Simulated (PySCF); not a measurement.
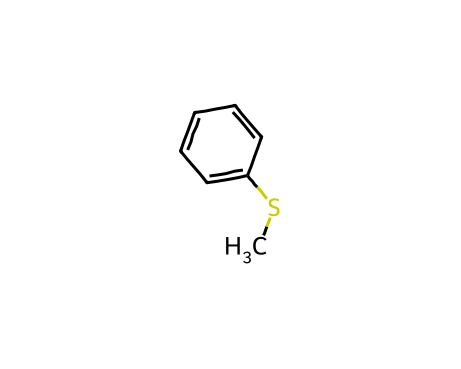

(Drawn from a calculation with PySCF.)

2D structure.

Question: Write the SMILES.

Answer: CSc1ccccc1

Question: What is the molecular formula?

Answer: C7H8S.

Question: An optimisation with PBE0-D3(BJ)/def2-SVP gave a structure of which point group?

Answer: Cs. Other conformers may differ.

Run time: the PBE0-D3(BJ)/def2-SVP geometry optimisation behind this (16 atoms in its input) took 53 s (wall time) on one thread (processor not recorded).
